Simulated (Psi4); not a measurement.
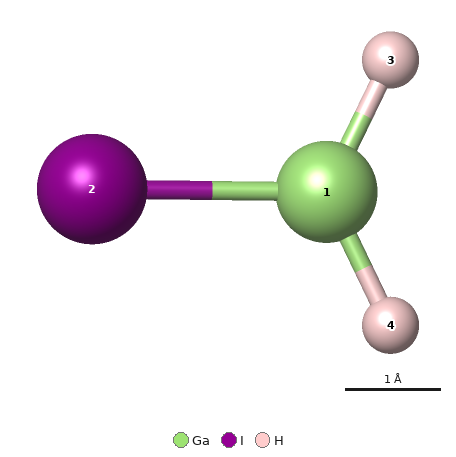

The structure as given in the input (ball-and-stick view, seen on its broad side; atoms are numbered from 1 in the order of the input). Sticks mark near contacts.

# Excited-state calculation, with input and output: GaH2I

GaH2I, SMILES [GaH2][I], computed with TDA (PBE0)/def2-SVP, RKS, core potentials def2 (Psi4 1.11).

The geometry comes from this level: PBE0-D4/def2-TZVP.

## Input (calc.dat)
```python
memory 1600 mb

molecule {
  Ga    -0.241800     0.031600    -0.115700
  I      2.012900    -0.379900     0.860000
  H     -1.396100    -0.855100     0.440200
  H     -0.319500     1.143100    -1.204900
  symmetry c1
}

set {
  basis                def2-SVP
  puream               true
  scf_type             pk
  dft_radial_points    99
  dft_spherical_points 590
  save_jk              true
}

from psi4.driver.procrouting.response.scf_response import tdscf_excitations
e, wfn = energy('pbe0', return_wfn=True)
states = tdscf_excitations(wfn, states=4, tda=True)
```

Launch command:
```bash
psi4 -i calc.dat -o calc.out -n 1
```

## Output
```
Psi4 1.11 release

   => Loading Basis Set <=

    Name: DEF2-SVP
    Role: ORBITAL
    Keyword: BASIS

    !!!  WARNING: ECP capability is in beta. Please check occupations closely.  !!!

         ---------------------------------------------------------
                                   SCF
                              RKS Reference
                        1 Threads,   1525 MiB Core
         ---------------------------------------------------------

  ==> Geometry <==

    Molecular point group: c1
    Full point group: C1

    Geometry (in Angstrom), charge = 0, multiplicity = 1:

       Center              X                  Y                   Z               Mass
    ------------   -----------------  -----------------  -----------------  -----------------
         GA          -1.439959922729     0.262803954352    -0.623128139603    68.925573500000
         I            0.814740077271    -0.148696045648     0.352571860397   126.904471900000
         H           -2.594259922729    -0.623896045648    -0.067228139603     1.007825032230
         H           -1.517659922729     1.374303954352    -1.712328139603     1.007825032230

  Running in c1 symmetry.

  Rotational constants: A =      4.25713  B =      0.05860  C =      0.05781 [cm^-1]
  Rotational constants: A = 127625.54318  B =   1756.86481  C =   1733.00860 [MHz]
  Nuclear repulsion =  193.514865628675466

  Charge       = 0
  Multiplicity = 1
  Electrons    = 58
  Nalpha       = 29
  Nbeta        = 29

  ==> Algorithm <==

  SCF Algorithm Type is PK.
  DIIS enabled.
  MOM disabled.
  Fractional occupation disabled.
  Guess Type is SAD.
  Energy threshold   = 1.00e-06
  Density threshold  = 1.00e-06
  Integral threshold = 1.00e-12

  ==> Primary Basis <==

  Basis Set: DEF2-SVP
    Blend: DEF2-SVP
    Number of shells: 28
    Number of basis functions: 68
    Number of Cartesian functions: 73
    Spherical Harmonics?: true
    Max angular momentum: 2

  Core potential: DEF2-SVP
    Number of shells: 4
    Number of ECP primitives: 29
    Number of ECP core electrons: 28
    Max angular momentum: 3

  ==> DFT Potential <==

   => LibXC <=

    Version 7.1.2

   => Composite Functional: PBE0 <=

    PBE0 Hyb-GGA Exchange-Correlation Functional

    Deriv               =              1
    GGA                 =           TRUE
    Meta                =          FALSE

    Exchange Hybrid     =           TRUE
    MP2 Hybrid          =          FALSE

   => Exchange Functionals <=

    0.7500   Perdew, Burke & Ernzerhof

   => Exact (HF) Exchange <=

    0.2500               HF

   => Correlation Functionals <=

    1.0000   Perdew, Burke & Ernzerhof

   => LibXC Density Thresholds  <==

    XC_HYB_GGA_XC_PBEH:  1.00E-15

   => Molecular Quadrature <=

    Radial Scheme          =       TREUTLER
    Pruning Scheme         =           NONE
    Nuclear Scheme         =       TREUTLER

    Blocking Scheme        =         OCTREE
    BS radius alpha        =              1
    Pruning alpha          =              1
    Radial Points          =             99
    Spherical Points       =            590
    Total Points           =         219047
    Total Blocks           =           1672
    Max Points             =            256
    Max Functions          =             67
    Weights Tolerance      =       1.00E-15

  ==> Integral Setup <==

  Using in-core PK algorithm.
   Calculation information:
      Number of atoms:                   4
      Number of AO shells:              28
      Number of primitives:             63
      Number of atomic orbitals:        73
      Number of basis functions:        68

      Integral cutoff                 1.00e-12
      Number of threads:                 1

  Performing in-core PK
  Using 5506062 doubles for integral storage.
  We computed 78320 shell quartets total.
  Whereas there are 82621 unique shell quartets.

  ==> DiskJK: Disk-Based J/K Matrices <==

    J tasked:                  Yes
    K tasked:                  Yes
    wK tasked:                  No
    Memory [MiB]:              812
    Schwarz Cutoff:          1E-12

  Cached 100.0% of DFT collocation blocks in 0.324 [GiB].

  Minimum eigenvalue in the overlap matrix is 1.7982408865E-02.
  Reciprocal condition number of the overlap matrix is 4.8536337959E-03.
    Using symmetric orthogonalization.

  ==> Pre-Iterations <==

  SCF Guess: Superposition of Atomic Densities via on-the-fly atomic UHF (no occupation information).

   -------------------------
    Irrep   Nso     Nmo
   -------------------------
     A         68      68
   -------------------------
    Total      68      68
   -------------------------

  ==> Iterations <==

                        Total Energy        Delta E     RMS |[F,P]|

   @RKS iter SAD: -2217.12051609770697   -2.21712e+03   0.00000e+00
   @RKS iter   1: -2221.53001893284909   -4.40950e+00   3.63951e-02 DIIS/ADIIS
   @RKS iter   2: -2188.88344008352124    3.26466e+01   1.42125e-01 ADIIS
   @RKS iter   3: -2221.84685860296986   -3.29634e+01   4.13063e-02 DIIS/ADIIS
   @RKS iter   4: -2223.28856133657655   -1.44170e+00   2.59721e-03 DIIS/ADIIS
   @RKS iter   5: -2223.29853613806654   -9.97480e-03   6.79669e-04 DIIS/ADIIS
   @RKS iter   6: -2223.30017496416394   -1.63883e-03   1.60360e-04 DIIS/ADIIS
   @RKS iter   7: -2223.30025466449479   -7.97003e-05   3.69410e-05 DIIS
   @RKS iter   8: -2223.30025764203265   -2.97754e-06   6.62314e-06 DIIS
   @RKS iter   9: -2223.30025772903991   -8.70073e-08   9.26833e-07 DIIS
  Energy and wave function converged.

  ==> Post-Iterations <==

   Electrons on quadrature grid:
      Ntotal   =   57.9999996459 ; deviation = -3.541e-07

    Orbital Energies [Eh]
    ---------------------

    Doubly Occupied:

       1A   -372.901275     2A    -46.069694     3A    -40.796978
       4A    -40.794004     5A    -40.792592     6A     -6.890933
       7A     -5.594255     8A     -4.903996     9A     -4.897089
      10A     -4.894623    11A     -3.868833    12A     -3.861149
      13A     -3.856626    14A     -1.931571    15A     -1.929575
      16A     -1.927498    17A     -1.921466    18A     -1.921326
      19A     -0.894327    20A     -0.891207    21A     -0.887013
      22A     -0.885234    23A     -0.884830    24A     -0.703378
      25A     -0.473547    26A     -0.348059    27A     -0.326647
      28A     -0.287624    29A     -0.272530

    Virtual:

      30A     -0.073186    31A     -0.011141    32A      0.047336
      33A      0.090868    34A      0.104453    35A      0.211144
      36A      0.230822    37A      0.257150    38A      0.301583
      39A      0.316409    40A      0.320412    41A      0.374468
      42A      0.406083    43A      0.425903    44A      0.430649
      45A      0.453436    46A      0.473948    47A      0.503377
      48A      0.545833    49A      0.558586    50A      0.611783
      51A      0.712992    52A      0.819137    53A      0.886892
      54A      1.506325    55A      1.565483    56A      1.615429
      57A      1.630586    58A      1.785005    59A      1.862803
      60A      2.023801    61A      2.064513    62A      2.152438
      63A      2.397289    64A      2.442316    65A     18.615454
      66A     18.673034    67A     18.850965    68A     55.995955

    Final Occupation by Irrep:
              A
    DOCC [    29 ]
    NA   [    29 ]
    NB   [    29 ]

  @RKS Final Energy: -2223.30025772903991

   => Energetics <=

    Nuclear Repulsion Energy =            193.5148656286754658
    One-Electron Energy =               -3588.7177993168247667
    Two-Electron Energy =                1245.8682869166343608
    DFT Exchange-Correlation Energy =     -73.9656109575255130
    Empirical Dispersion Energy =           0.0000000000000000
    VV10 Nonlocal Energy =                  0.0000000000000000
    Total Energy =                      -2223.3002577290399131

Computation Completed

Properties will be evaluated at   0.000000,   0.000000,   0.000000 [a0]

Properties computed using the SCF density matrix

 Multipole Moments:

 ------------------------------------------------------------------------------------
     Multipole            Electronic (a.u.)      Nuclear  (a.u.)        Total (a.u.)
 ------------------------------------------------------------------------------------

 L = 1.  Multiply by 2.5417464519 to convert [e a0] to [Debye]
 Dipole X            :         53.0748657          -53.6345386           -0.5596729
 Dipole Y            :         -9.6864953            9.7886478            0.1021525
 Dipole Z            :         22.9679306          -23.2100549           -0.2421243
 Magnitude           :                                                    0.6182985

 ------------------------------------------------------------------------------------

	total time  =         10 seconds =       0.17 minutes

******************************************************************************************
**********                               WARNING                                **********
**********       The names of excited state variables changed between 1.5       **********
**********     and 1.6. For a quick solution, remove the symmetry specifier     **********
**********   from the variable name. For full details, see 'Notes on Psivars'   **********
**********                        in the documentation.                         **********
******************************************************************************************

         ---------------------------------------------------------
                         TDSCF excitation energies
         ---------------------------------------------------------

  ==> Options <==

     Residual threshold  : 1.0000e-04
     Initial guess       : denominators
     Reference           : RHF
     Solver type         : TDA (Davidson)

  ==> Requested Excitations <==

      4 singlet states with A symmetry

  ==> Seeking the lowest 4 singlet states with A symmetry

                         Generalized Davidson Solver

  ==> Options <==

    Max number of iterations        = 60
    Eigenvector tolerance           = 1.0000e-04
    Max number of expansion vectors = 800

  => Iterations <=
                           Max[D[value]]     Max[|R|]   # vectors
  DavidsonSolver iter   1:   2.16646e-01  4.57793e-02     16
  DavidsonSolver iter   2:   2.95463e-03  1.26440e-02     20
  DavidsonSolver iter   3:   9.57648e-05  3.24726e-03     24
  DavidsonSolver iter   4:   5.45112e-06  3.79559e-04     27
  DavidsonSolver iter   5:   1.08458e-07  8.00661e-05     28      Converged

******************************************************************************************
**********                               WARNING                                **********
**********  Length-gauge rotatory strengths are **NOT** gauge-origin invariant  **********
******************************************************************************************

                                    Excitation Energy         Total Energy        Oscillator Strength             Rotatory Strength
     #   Sym: GS->ES (Trans)        au              eV              au          au (length)    au (velocity)    au (length)    au (velocity)
    ---- -------------------- --------------- --------------- --------------- --------------- --------------- --------------- ---------------
     1        A->A (1 A)       0.15259         4.15223        -2223.14767      0.0000          0.0000          0.0000         -0.0000
     2        A->A (1 A)       0.18416         5.01113        -2223.11610      0.0674          0.0009          0.0000          0.0000
     3        A->A (1 A)       0.20380         5.54559        -2223.09646      0.0001          0.0013          0.0000         -0.0000
     4        A->A (1 A)       0.21489         5.84750        -2223.08537      0.0266          0.0457         -0.0000         -0.0000

Contributing excitations
Only contributions with abs(coeff) > 1.00e-01 will be printed:

Excited State    1 (1 A):   0.15259 au   298.60 nm f = 0.0000
  Sums of squares: Xssq =  1.000000e+00
     29a  ->  30a    -0.998755 (99.751%)

Excited State    2 (1 A):   0.18416 au   247.42 nm f = 0.0674
  Sums of squares: Xssq =  1.000000e+00
     27a  ->  31a    -0.228852 ( 5.237%)
     28a  ->  30a     0.966279 (93.370%)

Excited State    3 (1 A):   0.20380 au   223.57 nm f = 0.0001
  Sums of squares: Xssq =  1.000000e+00
     27a  ->  30a    -0.996621 (99.325%)

Excited State    4 (1 A):   0.21489 au   212.03 nm f = 0.0266
  Sums of squares: Xssq =  1.000000e+00
     29a  ->  31a     0.991578 (98.323%)

******************************************************************************************
**********                               WARNING                                **********
**********       The names of excited state variables changed between 1.5       **********
**********     and 1.6. For a quick solution, remove the symmetry specifier     **********
**********   from the variable name. For full details, see 'Notes on Psivars'   **********
**********                        in the documentation.                         **********
******************************************************************************************

    Psi4 run time: 0:00:23.43
```

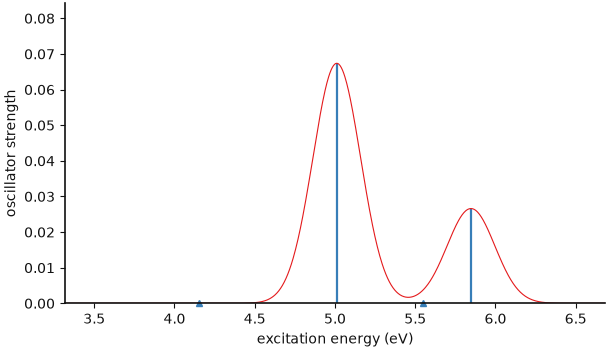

Computed excitations as sticks (degenerate states added up, dark ones marked on the axis), with a Gaussian envelope of 0.35 eV full width at half maximum, scaled to the tallest. Of the 4 states the lowest lies at 4.15 eV (f = 0.000); the strongest line is at 5.01 eV, or 247 nm (f = 0.067).

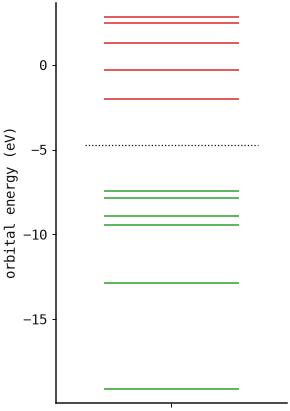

Orbital energies near the frontier; the dotted line parts filled from empty levels, and levels within 0.02 eV of each other stand side by side. Highest filled −7.42 eV, lowest empty −1.99 eV, 5.43 eV apart.

## Results in brief

| quantity | value |
| --- | --- |
| outcome | converged |
| total energy | −2223.300258 hartree |
| basis functions | 68 |
| HOMO | −7.42 eV |
| LUMO | −1.99 eV |
| dipole moment | 1.57 D |
| lowest excitation | 4.15 eV |
| hardware | 1 thread of Intel Xeon @ 2.70GHz, 189 GiB of memory available, shared host |
| wall time | 27 s |
| peak memory | 0.6 GiB |
